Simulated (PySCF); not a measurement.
# B₂ClH₃O: electronic excitations at several levels of theory, part 2 of 2

PySCF 2.14.0. Atoms count from 0. The steps go on from the part before.

## (10) Excited states and response: PBE0/def2-TZVPD

What the job is given:

```
{"job": {"kind": "uv", "xc": "PBE0", "basis": "def2-TZVPD"}, "charge": 0, "multiplicity": 1}
B      0.381688     0.199180     0.643522
O     -0.881940     0.295515     1.074205
B     -2.137947     0.476512     1.465395
Cl    -2.919287     2.030111     1.196086
H      1.275930     0.486820     1.404000
H      0.574498    -0.180876    -0.487435
H     -2.750599    -0.408176     2.002388
```

Method: TDDFT PBE0/def2-TZVPD, vertical, gas phase, core orbitals frozen in the response.

Standard output:

```text
coarse grid: 6744 points
cycle   1  E = -586.7268535902  dE =  3.468e-01  |g| = 5.874e-01  |ddm| = 2.974e+00
cycle   2  E = -586.6087450168  dE =  1.181e-01  |g| = 1.000e+00  |ddm| = 8.371e-01
cycle   3  E = -586.7865039559  dE = -1.778e-01  |g| = 7.738e-02  |ddm| = 5.325e-01
cycle   4  E = -586.7876000497  dE = -1.096e-03  |g| = 3.973e-02  |ddm| = 1.128e-01
cycle   5  E = -586.7879514856  dE = -3.514e-04  |g| = 5.170e-03  |ddm| = 3.959e-02
cycle   6  E = -586.7879572753  dE = -5.790e-06  |g| = 2.214e-03  |ddm| = 7.808e-03
final grid: 61488 points
cycle   7  E = -586.7882234486  dE = -4.874e-05  |g| = 7.313e-03  |ddm| = 3.833e-01
cycle   8  E = -586.7882100334  dE =  1.342e-05  |g| = 1.144e-02  |ddm| = 1.927e-02
cycle   9  E = -586.7882325552  dE = -2.252e-05  |g| = 8.640e-04  |ddm| = 6.296e-03
cycle  10  E = -586.7882327170  dE = -1.619e-07  |g| = 1.668e-04  |ddm| = 1.084e-03
cycle  11  E = -586.7882327229  dE = -5.858e-09  |g| = 6.196e-05  |ddm| = 2.014e-04
cycle  12  E = -586.7882327240  dE = -1.055e-09  |g| = 1.494e-05  |ddm| = 7.221e-05
cycle  13  E = -586.7882327240  dE = -5.105e-11  |g| = 2.538e-06  |ddm| = 1.625e-05
converged SCF energy = -586.7882327240

Static polarisability (au): isotropic 49.308, principal 39.265 43.750 64.908

Singlet excitations
state   eV       nm        f      main configurations
  1   5.9365    208.9   0.00000   H->L 0.95
  2   6.6771    185.7   0.00232   H-1->L+1 0.99
  3   7.0331    176.3   0.00334   H-1->L 0.96
  4   7.1228    174.1   0.21784   H->L+1 0.93
  5   7.4296    166.9   0.00275   H-3->L+1 0.67, H-2->L+1 0.32
  6   7.7687    159.6   0.00007   H-2->L 0.64, H-3->L 0.30
  7   7.9218    156.5   0.22899   H-3->L 0.65, H-2->L 0.30
  8   8.0746    153.5   0.05203   H->L+2 0.96
  9   8.1355    152.4   0.04008   H-2->L+1 0.64, H-3->L+1 0.30
 10   8.3742    148.1   0.09668   H-1->L+2 0.87

Triplet excitations (Tamm-Dancoff, eV): 5.3431 6.2076 6.2635 6.8001
```

It took 9.7 s on 1 thread of Arm Neoverse V2, shared host; peak memory 0.72 GiB.

Key values: HOMO -8.89 eV, LUMO -1.12 eV; lowest singlet 5.94 eV.

## (11) Ultraviolet spectrum: PBE0/6-31+G*

The job, as its differences from that of step 10:

```diff
@@ -1,2 +1,2 @@
-{"job": {"kind": "uv", "xc": "PBE0", "basis": "def2-TZVPD"}, "charge": 0, "multiplicity": 1}
+{"job": {"kind": "uv", "xc": "PBE0", "basis": "6-31+G*"}, "charge": 0, "multiplicity": 1}
 B      0.381688     0.199180     0.643522
```

With the program's defaults for keys left out, this is: TDDFT PBE0/6-31+G*, vertical, gas phase, core orbitals frozen in the response.

Standard output:

```text
coarse grid: 6744 points
cycle   1  E = -586.6817412213  dE =  3.554e-01  |g| = 5.366e-01  |ddm| = 2.365e+00
cycle   2  E = -586.5816424229  dE =  1.001e-01  |g| = 9.063e-01  |ddm| = 8.615e-01
cycle   3  E = -586.7372522554  dE = -1.556e-01  |g| = 6.841e-02  |ddm| = 5.498e-01
cycle   4  E = -586.7383004514  dE = -1.048e-03  |g| = 2.765e-02  |ddm| = 1.199e-01
cycle   5  E = -586.7385273720  dE = -2.269e-04  |g| = 4.183e-03  |ddm| = 4.196e-02
cycle   6  E = -586.7385321353  dE = -4.763e-06  |g| = 9.357e-04  |ddm| = 7.335e-03
final grid: 61488 points
cycle   7  E = -586.7097176758  dE = -1.114e-05  |g| = 5.811e-03  |ddm| = 1.881e-02
cycle   8  E = -586.7097092744  dE =  8.401e-06  |g| = 9.142e-03  |ddm| = 8.588e-03
cycle   9  E = -586.7097245896  dE = -1.532e-05  |g| = 6.428e-04  |ddm| = 5.191e-03
cycle  10  E = -586.7097247151  dE = -1.255e-07  |g| = 9.923e-05  |ddm| = 8.230e-04
cycle  11  E = -586.7097247175  dE = -2.379e-09  |g| = 3.640e-05  |ddm| = 1.805e-04
cycle  12  E = -586.7097247178  dE = -3.082e-10  |g| = 1.070e-05  |ddm| = 5.264e-05
converged SCF energy = -586.7097247178

Static polarisability (au): isotropic 42.422, principal 31.650 36.637 58.980

Singlet excitations
state   eV       nm        f      main configurations
  1   5.9985    206.7   0.00001   H->L 0.94
  2   6.7759    183.0   0.00334   H-1->L+1 0.99
  3   7.0529    175.8   0.00282   H-1->L 0.98
  4   7.2128    171.9   0.22316   H->L+1 0.95
  5   7.5280    164.7   0.00263   H-3->L+1 0.98
  6   7.7896    159.2   0.00004   H-2->L 0.94
  7   7.9834    155.3   0.23197   H-3->L 0.95
  8   8.2129    151.0   0.05048   H->L+2 0.95
  9   8.2339    150.6   0.04287   H-2->L+1 0.94
 10   8.4756    146.3   0.10393   H-1->L+2 0.88

Triplet excitations (Tamm-Dancoff, eV): 5.4709 6.2985 6.4065 6.8576
```

It took 3.5 s on 1 thread of Arm Neoverse V2, shared host; peak memory 0.45 GiB.

This run: HOMO -8.93 eV, LUMO -1.12 eV; lowest singlet 6.00 eV.

## (12) Run by run: electronic excitations

Excitations and ground-state properties, with basis size and wall time:

```
              run  lowest singlet (eV)  brightest (eV)      f  gap (eV)  α (Å³)  μ (D)  functions   time
wB97X-D/def2-SVPD                 6.13            7.64  0.253     11.63    7.09   1.12        114   27 s
LC-wPBE/def2-SVPD                 6.12            7.96  0.273     12.87    6.95   1.12        114   22 s
      PBE0/6-31G*                 6.15            8.30  0.349      8.08    5.63   1.16         66  2.5 s
    PBE0/def2-SVP                 5.98            8.09  0.320      7.86    5.71   0.84         75  2.7 s
   PBE0/def2-TZVP                 5.96            7.97  0.264      7.81    6.70   0.95        148  6.8 s
 PBE0/aug-cc-pVDZ                 5.90            7.91  0.232      7.71    7.25   1.05        123  5.5 s
 PBE0/aug-cc-pVTZ                 5.93            7.90  0.218      7.74    7.31   1.01        257   15 s
  PBE0/def2-TZVPD                 5.94            7.92  0.229      7.77    7.31   0.99        187  9.7 s
     PBE0/6-31+G*                 6.00            7.98  0.232      7.81    6.29   1.15         82  3.5 s
```

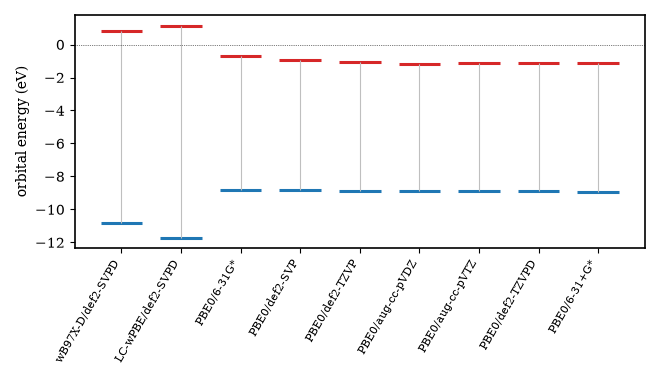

HOMO (blue) and LUMO (red) run by run.

## (13) Results

The summary covers parts 1 to 2.

| quantity | value |
| --- | --- |
| point group | Cs |
| rotational constants (main isotopes) | 27.06, 2.87, 2.65 GHz |
| lowest singlet (wB97X-D/def2-SVPD) | 6.13 eV (202 nm), f = 0.000 |
| brightest single state of those computed | state 3, 7.64 eV, f = 0.253 |
| lowest triplet | 5.65 eV |
| vertical ionisation energy (ΔSCF) | 11.38 eV |
| range of the lowest singlet | 5.90 to 6.15 eV |

In words: Single values in the summary come from the first run of each kind that ended normally (wB97X-D/def2-SVPD), which need not be the best level. The optimisation took 5 steps and gained 0.122 eV; among the close pairs (by a distance rule), B0–H4 changed most, from 1.155 to 1.209 Å. The first singlet state (HOMO→LUMO 0.88, HOMO−2→LUMO 0.09) lies at 6.13 eV and is dark; of the 10 states computed, the strongest absorption comes from state 3 at 7.64 eV (the last state computed is bright too, and its partners may lie past the list). The lowest triplet lies 0.48 eV below the lowest singlet (triplets in Tamm-Dancoff, singlets in full TDDFT). ΔSCF puts the ionisation energy at 11.38 eV, 0.54 eV above −ε(HOMO). The lowest singlet runs from 5.90 eV (PBE0/aug-cc-pVDZ) to 6.15 eV (PBE0/6-31G*), while the orbital gap spans 7.71 to 12.87 eV. The lowest state need not be the same one in every run.
